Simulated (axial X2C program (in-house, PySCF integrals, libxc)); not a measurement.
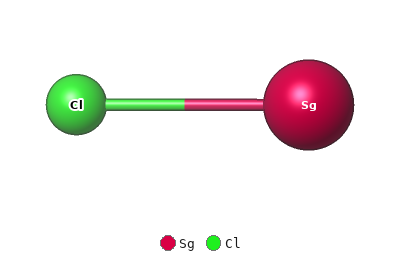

*The molecule at the reference distance of 2.460 Å.*

**Relativistic diatomic calculation, with input and output: SgCl⁻**

System: SgCl⁻, single determinant with Ω = 0.
Method: HF, two-component X2C with atomic mean-field Coulomb and Gaunt terms, Sg dyall-acv3z, Cl dyall-av3z (cores contracted) (axial X2C program (in-house, PySCF integrals, libxc)).

## Input file
```
{"zs": [106, 17], "q": -1, "bas": ["dyall-acv3z", "dyall-av3z"], "levels": ["PBE0", "HF", "B3LYP"], "cc": true, "r0": 2.42, "thr": -1.0, "nmax": 90, "npts": 10, "nst": 2, "ntry": 6}
```

The line is the task of a batch: nuclear charges, charge, bases, the levels to run, a first guess of the distance and further settings. This report covers HF with spin-orbit coupling. The log is that of the reference distance 2.46 Å.

Hardware: 1 thread of Arm Neoverse V2, 24 GiB of memory available, shared host.

Launched within a batch (the task file carries these settings):
```bash
python <driver script> task.json out
```

## Output
```
two-component X2C + atomic mean field  HF
basis functions 293  fitting functions 1301  grid points 5080
iter        total energy     max residual
   1     -41115.089094946     2.47e+00
   2     -41115.145638472     1.55e-02
   3     -41115.147905089     4.63e-03
   4     -41115.148496203     3.03e-03
   5     -41115.148786508     9.11e-04
   6     -41115.148996569     7.30e-04
   7     -41115.149109284     6.11e-04
   8     -41115.149154530     4.53e-04
   9     -41115.149188609     3.20e-04
  10     -41115.149202112     1.40e-04
  11     -41115.149204989     6.40e-05
  12     -41115.149205547     1.71e-05
  13     -41115.149205603     1.28e-05
  14     -41115.149205624     7.98e-06
  15     -41115.149205632     4.23e-06
  16     -41115.149205634     1.91e-06
  17     -41115.149205635     9.61e-07
converged
one-electron -56238.92932063  Coulomb 15445.54766423  exact exchange -658.35408529  xc functional 0.00000000  nuclear repulsion 387.63306263  atomic mean-field constant -51.04652657
correlated 14  virtual 358  natural virtual 90  E(MP2) -0.348793084  MP2 remainder -0.030987730
iter   CCSD correlation   residual
   1     -0.336561546   1.60e-01
   2     -0.348552015   7.96e-02
   3     -0.351163343   4.02e-02
   4     -0.351583943   2.12e-02
   5     -0.351909396   1.12e-02
   6     -0.352072672   6.35e-03
   7     -0.352123436   2.98e-03
   8     -0.352139090   1.33e-03
   9     -0.352131672   6.98e-04
  10     -0.352137393   4.55e-04
  11     -0.352136119   2.85e-04
  12     -0.352138544   1.51e-04
  13     -0.352138637   7.41e-05
  14     -0.352139301   4.06e-05
  15     -0.352139652   2.28e-05
  16     -0.352139807   1.24e-05
  17     -0.352139925   6.53e-06
  18     -0.352139972   3.52e-06
  19     -0.352139998   1.90e-06
  20     -0.352140019   9.64e-07
  21     -0.352140019   4.83e-07
(T) -0.017237939640478976  T1 0.0387  D1 0.0913  max T2 0.070
```

## The points of the curve

| R (Å) | E (hartree) | dipole (D; origin at the first atom, positive when the second is positive) | highest filled (eV) | lowest empty (eV) |
| --- | --- | --- | --- | --- |
| 2.312 | −41115.143169 | 0.45 | −1.53 | 2.09 |
| 2.386 | −41115.147285 | −0.24 | −1.66 | 2.09 |
| 2.460 | −41115.149206 | −0.96 | −1.79 | 2.09 |
| 2.546 | −41115.149546 | −1.84 | −1.95 | 2.10 |
| 2.632 | −41115.148552 | −2.74 | −2.12 | 2.10 |

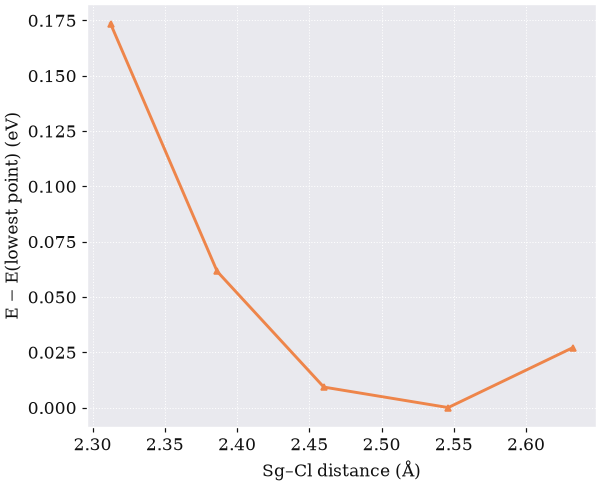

*Energy at 5 bond lengths, for one set of occupations held fixed; the line joins the points.*

A polynomial of degree 3 through 5 points gives rₑ = 2.520 Å, ωₑ = 221.6 cm⁻¹ and Bₑ = 0.08581 cm⁻¹. The minimum lies 0.87 eV below Sg + Cl⁻, each computed as one determinant at the same level.

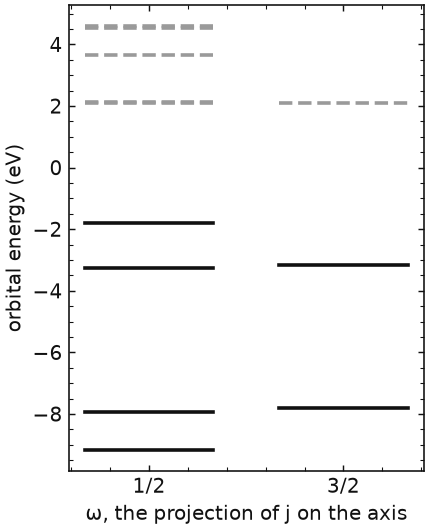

*Orbital energies near the frontier at 2.46 Å, filled (solid) and empty (dashed); the Kramers partners at −ω are degenerate and not drawn.*

The highest filled spinor (1/2; 44 % Sg d, 29 % Sg p) lies at −1.79 eV, the lowest empty one (1/2; 99 % Sg p) at 2.09 eV.

## Key numbers

```tsv
quantity	value
outcome	converged
bond length rₑ	2.520 Å
ωₑ	221.6 cm⁻¹
energy at the minimum	−41115.14961 hartree
depth below the fragments	0.87 eV
wall time	6.4 s
```

## Notes

Hartree–Fock lacks correlation, so it usually binds too weakly. To bear in mind: 5 of the 10 points asked for were kept.
